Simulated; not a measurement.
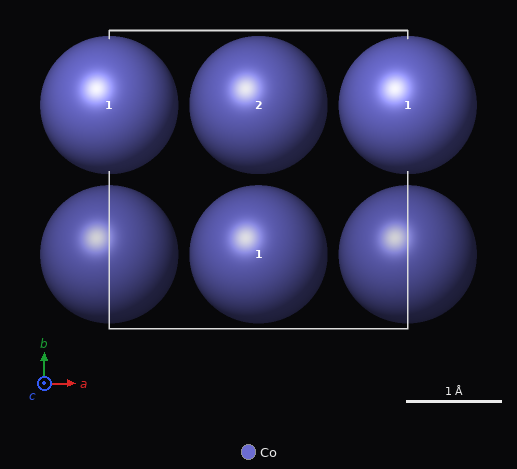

Figure 1. The structure as given in the input (spheres-only view of the cell 2 times as large as that of the calculation, set on its symmetry axes, along the c axis; atoms are numbered from 1 in the order of the input). An atom can appear more than once, as a periodic image.

# Geometry relaxation of Co (part 1 of 2)

The run: geometry relaxation of Co (2 atoms in the cell). Method and program: DFT, PBEsol, PAW with the program's default frozen-core files, scalar-relativistic, spin-polarised.

The structure was built on a prototype by a generator; it need not be a known phase. Its volume is 0.41 times that of the source entry. It belongs to a series of runs on one base structure; here: beta_tin relaxed under pressure, PAW files. Figures and captions count atoms from 1; the log counts them from 0 in places.

### The input
```yaml
crystal:
  lattice:
    - [-1.57097521, 1.57097521, 0.8640363655]
    - [1.57097521, -1.57097521, 0.8640363655]
    - [1.57097521, 1.57097521, -0.8640363655]
  atoms:
    - { symbol: Co, position: [-0.375, -0.125, -0.25], spin: 1.7 }
    - { symbol: Co, position: [0.375, 0.125, 0.25], spin: 1.7 }
magnetization:
  spin_polarized: true
kpoints:
  mp_grid: { grid: [25, 25, 25] }
scf:
  occupations: { method: fermi_dirac, width: 0.1 }
hamiltonian:
  xc: pbesol
  pseudopotentials: { kind: paw }
output:
  forces: true
  stress: true
  eigenvalues: true
  write_density: true
  write_potential: true
  elf: true
  volumetric_format: npy
relax:
  f_tol: 0.005
  max_steps: 40
  cell: { p_target: 1600.0, stress_tol: 0.8 }
```

Run on 2 threads of Intel Xeon @ 2.90GHz (Ice Lake), 32 GiB of memory available, shared host.

Run as:
```bash
dft run input.yaml --threads 2 --pin off --max-ram 7168MiB --backend cpu --events-out ev --progress --plain --runs-dir out
```

### Log
```
Engine: dft, x86_64-unknown-linux-gnu
Pseudopotentials: kind: paw
Pseudopotential: Co, paw, valence charge 17, recommended cutoff 420 eV (normal), Co.paw
Functional definition: PBEsol
  exchange = pbesol_x
  correlation = pbesol_c
Crystal: 2 atoms, lattice volume = 8.530 Å³
Basis set: ecut = 420 eV, 151 PW (Γ), exchange–correlation on 32×32×32 points (8 copies of the dense FFT grid, shifted against one another)
Bands: 23, of which v1, the nominal top of the filled ones, is band 17 counted from 1 (16 counted from 0)
Symmetry: 16 space group operations
Space group: I41/amd (ITA 141), of the structure as read, at distance tolerance 2.0e-5 Å
Magnetic group: BNS 141.551 (UNI 1211), of the structure as read, at distance tolerance 2.0e-5 Å
k-points: 1183 of 15625
Non-local potential: Co, projectors of the file, l = 0: 3, l = 1: 2, l = 2: 3, l = 3: 1
PAW form: soft (Blöchl's): semilocal exchange-correlation on the pseudo side does not see the compensation charge
PAW frozen core: Co, regenerated for the run's functional, and the local potential with it (the file was generated under x = pbe(κ = 0.804, μ = 0.2195149727645171), c = pbe(β = 0.06672455060314922))
PAW one-centre angular grid: Co, 590 points (default); XC on 64 Gauss nodes
Initial density: superposition of atomic densities (chi_scale 0.1, normalization cell)
Starting moments: Σ|m| = 3.4 μB on 2 of 2 sites
Initial wavefunctions: pseudopotential atomic-orbital guess
Functional: x = pbesol(κ = 0.804, μ = 0.12345679012345678), c = pbesol(β = 0.046)
iter 1 solved again at ethr=2.47e-3 eV; its pass at ethr=3.10e-3 eV (dr2=8.38e-1 eV) is discarded
SCF iter   1: F=—  HF=-10094.390332 eV  |F-HF|=—  |Δ(HF+E_count)|=         —  Δρ=2.41e-1 (↑1.20e-1 ↓2.41e-1)  dr2=8.37e-1  dr2_m=1.90e0  M=1.754 μB ∫|m|=1.754 μB  β_m=0.30  ethr=2.47e-3  ⟨swp⟩=1.0  Hψ=325573  notcnv=0
Mixer restart at iter 1: flushing history
preconditioner: auto → none  [metal: Δε(μ)=0.002 eV  Ē_g=20.179 eV  σ=0.100 eV  W_gap=0.01  n_scr=4 (ndim 8)  ℏωp=53.9 eV  f_vac=0.000  D(μ)=1.34/eV (n_scr^D=16)  sad-step TF]
SCF iter   2: F=—  HF=-10118.316869 eV  |F-HF|=—  |Δ(HF+E_count)|=    2.39e1  Δρ=2.21e-1 (↑9.93e-2 ↓2.21e-1)  dr2=6.94e-1  dr2_m=1.67e0  M=1.466 μB ∫|m|=1.466 μB  β_m=0.54  ethr=2.46e-3  ⟨swp⟩=3.2  Hψ=96294  notcnv=0  defer=12
SCF iter   3: F=—  HF=-10151.153656 eV  |F-HF|=—  |Δ(HF+E_count)|=    3.28e1  Δρ=9.85e-2 (↑9.85e-2 ↓8.09e-2)  dr2=2.29e-2  dr2_m=6.22e-1  M=0.664 μB ∫|m|=0.664 μB  β_m=0.79  ethr=2.04e-3  ⟨swp⟩=4.3  Hψ=133249  notcnv=0  defer=55
SCF iter   4: F=—  HF=-10153.732609 eV  |F-HF|=—  |Δ(HF+E_count)|=         —  Δρ=1.25e-1 (↑3.16e-2 ↓1.25e-1)  dr2=7.00e-1  dr2_m=2.57e-1  M=0.065 μB ∫|m|=0.067 μB  β_m=0.79  ethr=6.75e-5  ⟨swp⟩=4.4  Hψ=176620  notcnv=0  defer=993
Mixer restart at iter 4: flushing history
SCF iter   5: F=—  HF=-10153.881252 eV  |F-HF|=—  |Δ(HF+E_count)|=   1.49e-1  Δρ=1.03e-1 (↑1.03e-1 ↓6.83e-2)  dr2=1.00e0  dr2_m=2.83e-2  M=0.022 μB ∫|m|=0.023 μB  β_m=0.62  ethr=6.75e-5  ⟨swp⟩=5.5  Hψ=203133  notcnv=0  defer=1430
SCF iter   6: F=—  HF=-10153.318283 eV  |F-HF|=—  |Δ(HF+E_count)|=   5.63e-1  Δρ=2.29e-2 (↑1.19e-2 ↓2.29e-2)  dr2=5.47e-3  dr2_m=2.31e-2  M=0.020 μB ∫|m|=0.021 μB  β_m=0.76  ethr=6.75e-5  ⟨swp⟩=4.2  Hψ=169384  notcnv=0  defer=1471
SCF iter   7: F=—  HF=-10153.313849 eV  |F-HF|=—  |Δ(HF+E_count)|=   4.43e-3  Δρ=2.22e-3 (↑7.81e-4 ↓2.22e-3)  dr2=8.78e-5  dr2_m=1.67e-4  M=0.002 μB ∫|m|=0.002 μB  β_m=0.88  ethr=1.61e-5  ⟨swp⟩=2.3  Hψ=97789  notcnv=0  defer=1454
SCF iter   8: F=—  HF=-10153.313821 eV  |F-HF|=—  |Δ(HF+E_count)|=   2.84e-5  Δρ=1.53e-4 (↑1.53e-4 ↓1.13e-4)  dr2=7.19e-8  dr2_m=1.35e-6  M=0.000 μB ∫|m|=0.000 μB  β_m=0.93  ethr=2.58e-7  ⟨swp⟩=2.9  Hψ=107843  notcnv=0  defer=1456
SCF iter   9: F=—  HF=-10153.313822 eV  |F-HF|=—  |Δ(HF+E_count)|=   1.23e-6  Δρ=2.00e-5 (↑1.71e-5 ↓2.00e-5)  dr2=3.72e-8  dr2_m=4.60e-10  M=-0.000 μB ∫|m|=0.000 μB  β_m=0.90  ethr=2.11e-10  ⟨swp⟩=4.7  Hψ=156051  notcnv=3  defer=1456
SCF iter  10: F=—  HF=-10153.313822 eV  |F-HF|=—  |Δ(HF+E_count)|=   1.51e-9  Δρ=3.51e-6 (↑3.51e-6 ↓1.19e-6)  dr2=4.48e-10  dr2_m=2.20e-10  M=-0.000 μB ∫|m|=0.000 μB  β_m=0.87  ethr=1.10e-10  ⟨swp⟩=2.4  Hψ=90406  notcnv=1  defer=1456
SCF iter  11: F=-10153.313822 eV  HF=-10153.313822 eV  |F-HF|=7.28e-12  |Δ(HF+E_count)|=   2.53e-9  Δρ=3.69e-7 (↑3.69e-7 ↓2.91e-7)  dr2=6.77e-12  dr2_m=2.05e-12  M=-0.000 μB ∫|m|=0.000 μB  ethr=1.32e-12  ⟨swp⟩=13.2  Hψ=494058  notcnv=0
WARN: the starting moments were not kept: the SCF closed with an absolute magnetisation of 8.2e-7 μB, where they sum to 3.4 μB in size (2 sites). That is at most 0.1 of that sum. Measured as dr2_m measures the in/out step, that magnetisation stands 7.6e-13 eV from none, at or under the dr2_threshold of 1.0e-7 eV: it is no larger than a step whose dr2_m would equal this threshold. The system may hold no moment; this SCF shows only that its start led to no more than that. To try another start: raise the starting moments (crystal.atoms[].spin, magnetization.per_species, magnetization.initial_magnetization, or on a non-collinear deck that types none of these the spinor_matrix: blocks that start its atoms; where the total moment is fixed, keep their sum and leave initial_magnetization as it is; typed ones take the place of any that the run laid by itself, positive ones on a crystal's lanthanoids without a Hubbard term where scf.initial_density.shell_occupations: [] is typed) or, if the notice of its spin-set hold's release reads "site moments contracting" or "site moments show no strong build", lengthen the hold (scf.mixing.spin_hold: { on: { confirm: 4 } }). Each may lead to a state that holds a moment. A second SCF, from the converged charge density, with the starting moments and any scf.initial_density.shell_occupations laid on it anew, would have followed, and was not run: the deck does not ask for one (magnetization.retry_lost_moments is false, the default). To let it run, set magnetization.retry_lost_moments: true and run the deck again, where that key's refused combinations let it; where memory then withholds it, that run's warning says so.
SCF 1 converged in 11 iterations: F = -10153.313822 eV  dr2 = 6.77e-12
  Residual-converged pass: ⟨swp⟩=1.0  Hψ=63935  notcnv=0  max |occ|·‖R‖ = 7.1e-9 eV (tolerance 1.0e-8 eV)  dr2=6.77e-12  dr2_m=2.05e-12  dr2_onsite=6.54e-12  max |Δocc| = 2.6e-11
  greatest PAW one-centre occupation: 1.021 electrons in one spin orbital (limit 2), on the Co atom at site 1 (counted from 0), in its partial waves of l = 1
relax step   1: F+E_penalty+E_count = -10153.31382194 eV  Δ(F+E_penalty+E_count) = +0.000e0 eV  max|allowed force component| = 0.000e0 eV/Å  Δτ_max = 0.0000 Å  P = +1728.445 GPa  Ω = 8.530 Å³  (11 SCF iters, accepted)
Crystal: 2 atoms, lattice volume = 8.797 Å³
Initial density: handed on by an earlier stage of this run
Starting moments: Σ|m| = 3.4 μB on 2 of 2 sites; this step starts from the density that it was given
Initial wavefunctions: those handed on with the density
iter 1 solved again at ethr=1.54e-4 eV; its pass at ethr=3.10e-3 eV (dr2=5.22e-2 eV) is discarded
SCF iter   1: F=—  HF=-10156.057772 eV  |F-HF|=—  |Δ(HF+E_count)|=         —  Δρ=2.38e-2 (↑1.82e-2 ↓2.38e-2)  dr2=5.16e-2  dr2_m=4.09e-3  M=-0.011 μB ∫|m|=0.011 μB  β_m=0.30  ethr=1.54e-4  ⟨swp⟩=1.0  Hψ=275000  notcnv=0
preconditioner: auto → none  [metal: Δε(μ)=0.002 eV  Ē_g=42.710 eV  σ=0.100 eV  W_gap=0.00  n_scr=4 (ndim 8)  ℏωp=68.6 eV  f_vac=0.000  D(μ)=1.42/eV (n_scr^D=16)]
SCF iter   2: F=—  HF=-10156.047354 eV  |F-HF|=—  |Δ(HF+E_count)|=   1.04e-2  Δρ=1.01e-2 (↑6.79e-3 ↓1.01e-2)  dr2=5.55e-3  dr2_m=2.12e-3  M=-0.009 μB ∫|m|=0.009 μB  β_m=0.39  ethr=1.52e-4  ⟨swp⟩=2.1  Hψ=88398  notcnv=0
SCF iter   3: F=—  HF=-10156.050974 eV  |F-HF|=—  |Δ(HF+E_count)|=   3.62e-3  Δρ=3.97e-3 (↑2.59e-3 ↓3.97e-3)  dr2=4.94e-4  dr2_m=5.46e-4  M=-0.005 μB ∫|m|=0.005 μB  β_m=0.62  ethr=1.63e-5  ⟨swp⟩=2.0  Hψ=95621  notcnv=0
SCF iter   4: F=—  HF=-10156.052582 eV  |F-HF|=—  |Δ(HF+E_count)|=   1.61e-3  Δρ=3.66e-4 (↑3.08e-4 ↓3.66e-4)  dr2=1.44e-5  dr2_m=2.57e-6  M=-0.001 μB ∫|m|=0.001 μB  β_m=0.75  ethr=1.45e-6  ⟨swp⟩=2.1  Hψ=95684  notcnv=0
SCF iter   5: F=—  HF=-10156.052581 eV  |F-HF|=—  |Δ(HF+E_count)|=   1.12e-6  Δρ=1.61e-4 (↑1.61e-4 ↓3.43e-5)  dr2=7.53e-7  dr2_m=5.43e-7  M=-0.001 μB ∫|m|=0.001 μB  β_m=0.87  ethr=4.22e-8  ⟨swp⟩=2.6  Hψ=97553  notcnv=0
iter 6 did not close the SCF: its close was put off for a magnetic moment that had not settled (scf_convergence_deferred on its scf_iter line)
SCF iter   6: F=-10156.052581 eV  HF=-10156.052581 eV  |F-HF|=1.35e-8  |Δ(HF+E_count)|=   1.59e-7  Δρ=4.86e-5 (↑4.86e-5 ↓4.55e-5)  dr2=9.44e-10  dr2_m=1.78e-7  M=-0.000 μB ∫|m|=0.000 μB  β_m=0.94  ethr=5.88e-10  ⟨swp⟩=14.3  Hψ=468903  notcnv=0
iter 7 did not close the SCF: its close was put off for a magnetic moment that had not settled (scf_convergence_deferred on its scf_iter line)
SCF iter   7: F=-10156.052581 eV  HF=-10156.052581 eV  |F-HF|=1.01e-9  |Δ(HF+E_count)|=   3.26e-8  Δρ=7.96e-6 (↑7.96e-6 ↓4.95e-6)  dr2=2.01e-9  dr2_m=2.04e-9  M=-0.000 μB ∫|m|=0.000 μB  β_m=0.92  ethr=2.78e-12  ⟨swp⟩=7.1  Hψ=362624  notcnv=0
SCF iter   8: F=-10156.052581 eV  HF=-10156.052581 eV  |F-HF|=8.19e-11  |Δ(HF+E_count)|=  3.24e-10  Δρ=1.39e-6 (↑1.39e-6 ↓1.09e-6)  dr2=1.41e-10  dr2_m=1.94e-11  M=-0.000 μB ∫|m|=0.000 μB  ethr=2.78e-12  ⟨swp⟩=6.8  Hψ=339268  notcnv=0
the starting moments were not kept: the SCF closed with an absolute magnetisation of 2.5e-6 μB, where they sum to 3.4 μB in size (2 sites). That is at most 0.1 of that sum. Measured as dr2_m measures the in/out step, that magnetisation stands 7.5e-12 eV from none, at or under the dr2_threshold of 2.0e-7 eV: it is no larger than a step whose dr2_m would equal this threshold.
SCF 2 converged in 8 iterations: F = -10156.052581 eV  dr2 = 1.41e-10
  greatest PAW one-centre occupation: 1.019 electrons in one spin orbital (limit 2), on the Co atom at site 1 (counted from 0), in its partial waves of l = 1
relax step   2: F+E_penalty+E_count = -10156.05258138 eV  Δ(F+E_penalty+E_count) = -2.739e0 eV  max|allowed force component| = 2.776e-17 eV/Å  Δτ_max = 0.0000 Å  P = +1571.624 GPa  Ω = 8.797 Å³  energy of the carried Pulay correction = -1.130e-2 eV  (8 SCF iters, dr2 threshold 2.00e-7 eV, accepted)
Crystal: 2 atoms, lattice volume = 8.747 Å³
iter 1 solved again at ethr=4.76e-6 eV; its pass at ethr=3.10e-3 eV (dr2=1.62e-3 eV) is discarded
SCF iter   1: F=—  HF=-10155.563898 eV  |F-HF|=—  |Δ(HF+E_count)|=         —  Δρ=4.22e-3 (↑3.19e-3 ↓4.22e-3)  dr2=1.57e-3  dr2_m=1.35e-4  M=0.002 μB ∫|m|=0.002 μB  β_m=0.30  ethr=4.76e-6  ⟨swp⟩=2.5  Hψ=258272  notcnv=0
preconditioner: auto → none  [metal: Δε(μ)=0.001 eV  Ē_g=42.869 eV  σ=0.100 eV  W_gap=0.00  n_scr=4 (ndim 8)  ℏωp=68.8 eV  f_vac=0.000  D(μ)=1.41/eV (n_scr^D=16)]
SCF iter   2: F=—  HF=-10155.563591 eV  |F-HF|=—  |Δ(HF+E_count)|=   3.08e-4  Δρ=1.80e-3 (↑1.21e-3 ↓1.80e-3)  dr2=1.70e-4  dr2_m=6.98e-5  M=0.002 μB ∫|m|=0.002 μB  β_m=0.39  ethr=4.61e-6  ⟨swp⟩=2.1  Hψ=76024  notcnv=0
SCF iter   3: F=—  HF=-10155.563713 eV  |F-HF|=—  |Δ(HF+E_count)|=   1.22e-4  Δρ=7.21e-4 (↑4.70e-4 ↓7.21e-4)  dr2=1.63e-5  dr2_m=1.78e-5  M=0.001 μB ∫|m|=0.001 μB  β_m=0.62  ethr=4.99e-7  ⟨swp⟩=2.0  Hψ=93041  notcnv=0
SCF iter   4: F=—  HF=-10155.563766 eV  |F-HF|=—  |Δ(HF+E_count)|=   5.33e-5  Δρ=5.88e-5 (↑5.80e-5 ↓5.88e-5)  dr2=4.02e-7  dr2_m=9.16e-8  M=0.000 μB ∫|m|=0.000 μB  β_m=0.74  ethr=4.80e-8  ⟨swp⟩=2.1  Hψ=95964  notcnv=0
iter 5 did not close the SCF: its close was put off for a magnetic moment that had not settled (scf_convergence_deferred on its scf_iter line)
SCF iter   5: F=-10155.563766 eV  HF=-10155.563766 eV  |F-HF|=5.44e-9  |Δ(HF+E_count)|=   3.92e-8  Δρ=2.73e-5 (↑2.73e-5 ↓6.34e-6)  dr2=1.84e-8  dr2_m=1.74e-8  M=0.000 μB ∫|m|=0.000 μB  β_m=0.87  ethr=5.88e-10  ⟨swp⟩=13.7  Hψ=476007  notcnv=0
iter 6 did not close the SCF: its close was put off for a magnetic moment that had not settled (scf_convergence_deferred on its scf_iter line)
SCF iter   6: F=-10155.563766 eV  HF=-10155.563766 eV  |F-HF|=5.46e-10  |Δ(HF+E_count)|=   2.49e-9  Δρ=8.48e-6 (↑8.20e-6 ↓8.48e-6)  dr2=4.84e-11  dr2_m=5.54e-9  M=0.000 μB ∫|m|=0.000 μB  β_m=0.93  ethr=5.41e-11  ⟨swp⟩=7.8  Hψ=361158  notcnv=0
SCF iter   7: F=-10155.563766 eV  HF=-10155.563766 eV  |F-HF|=6.18e-11  |Δ(HF+E_count)|=   1.08e-9  Δρ=1.54e-6 (↑1.54e-6 ↓1.07e-6)  dr2=9.54e-11  dr2_m=6.53e-11  M=0.000 μB ∫|m|=0.000 μB  ethr=1.00e-12  ⟨swp⟩=6.7  Hψ=329955  notcnv=0
the starting moments were not kept: the SCF closed with an absolute magnetisation of 4.9e-6 μB, where they sum to 3.4 μB in size (2 sites). That is at most 0.1 of that sum. Measured as dr2_m measures the in/out step, that magnetisation stands 4.1e-11 eV from none, at or under the dr2_threshold of 2.0e-7 eV: it is no larger than a step whose dr2_m would equal this threshold.
SCF 3 converged in 7 iterations: F = -10155.563766 eV  dr2 = 9.54e-11
relax step   3: F+E_penalty+E_count = -10155.56376638 eV  Δ(F+E_penalty+E_count) = +4.888e-1 eV  max|allowed force component| = 8.327e-17 eV/Å  Δτ_max = 0.0000 Å  P = +1599.472 GPa  Ω = 8.747 Å³  energy of the carried Pulay correction = -9.226e-3 eV  (7 SCF iters, dr2 threshold 2.00e-7 eV, accepted)
Basis set: ecut = 420 eV, 151 PW (Γ), exchange–correlation on 36×36×36 points (8 copies of the dense FFT grid, shifted against one another)
Initial wavefunctions: pseudopotential atomic-orbital guess (no wavefunctions were taken with the density)
iter 1 solved again at ethr=1.60e-8 eV; its pass at ethr=3.10e-3 eV (dr2=5.43e-6 eV) is discarded
SCF iter   1: F=—  HF=-10155.571916 eV  |F-HF|=—  |Δ(HF+E_count)|=         —  Δρ=7.13e-4 (↑7.13e-4 ↓7.12e-4)  dr2=5.31e-6  dr2_m=6.51e-11  M=0.000 μB ∫|m|=0.000 μB  β_m=0.30  ethr=1.60e-8  ⟨swp⟩=6.3  Hψ=507846  notcnv=0
preconditioner: auto → none  [metal: Δε(μ)=0.002 eV  Ē_g=42.860 eV  σ=0.100 eV  W_gap=0.00  n_scr=4 (ndim 8)  ℏωp=68.8 eV  f_vac=0.000  D(μ)=1.41/eV (n_scr^D=16)]
SCF iter   2: F=—  HF=-10155.571926 eV  |F-HF|=—  |Δ(HF+E_count)|=   1.02e-5  Δρ=4.93e-4 (↑4.93e-4 ↓4.93e-4)  dr2=2.18e-6  dr2_m=4.43e-11  M=0.000 μB ∫|m|=0.000 μB  β_m=0.53  ethr=1.56e-8  ⟨swp⟩=1.0  Hψ=54654  notcnv=0
SCF iter   3: F=—  HF=-10155.571938 eV  |F-HF|=—  |Δ(HF+E_count)|=   1.17e-5  Δρ=1.16e-4 (↑1.16e-4 ↓1.16e-4)  dr2=2.08e-7  dr2_m=1.35e-11  M=0.000 μB ∫|m|=0.000 μB  β_m=0.51  ethr=6.42e-9  ⟨swp⟩=1.1  Hψ=55158  notcnv=0
SCF iter   4: F=-10155.571939 eV  HF=-10155.571939 eV  |F-HF|=1.27e-11  |Δ(HF+E_count)|=   6.99e-7  Δρ=4.91e-6 (↑4.64e-6 ↓4.91e-6)  dr2=1.35e-9  dr2_m=4.53e-12  M=0.000 μB ∫|m|=0.000 μB  ethr=1.51e-11  ⟨swp⟩=10.5  Hψ=491412  notcnv=0
the starting moments were not kept: the SCF closed with an absolute magnetisation of 1.2e-6 μB, where they sum to 3.4 μB in size (2 sites). That is at most 0.1 of that sum. Measured as dr2_m measures the in/out step, that magnetisation stands 2.7e-12 eV from none, at or under the dr2_threshold of 5.1e-9 eV: it is no larger than a step whose dr2_m would equal this threshold.
SCF 4 converged in 4 iterations: F = -10155.571939 eV  dr2 = 1.35e-9
  Residual-converged pass: ⟨swp⟩=1.0  Hψ=63893  notcnv=0  max |occ|·‖R‖ = 7.1e-9 eV (tolerance 1.0e-8 eV)  dr2=1.35e-9  dr2_m=4.53e-12  dr2_onsite=5.57e-10  max |Δocc| = 4.6e-11
```

The run behind this (2 atoms in its input) took 2.2 min of wall time on 2 threads of Intel Xeon Platinum 8375C (Ice Lake). The machine was shared with other jobs. The program was a development build.
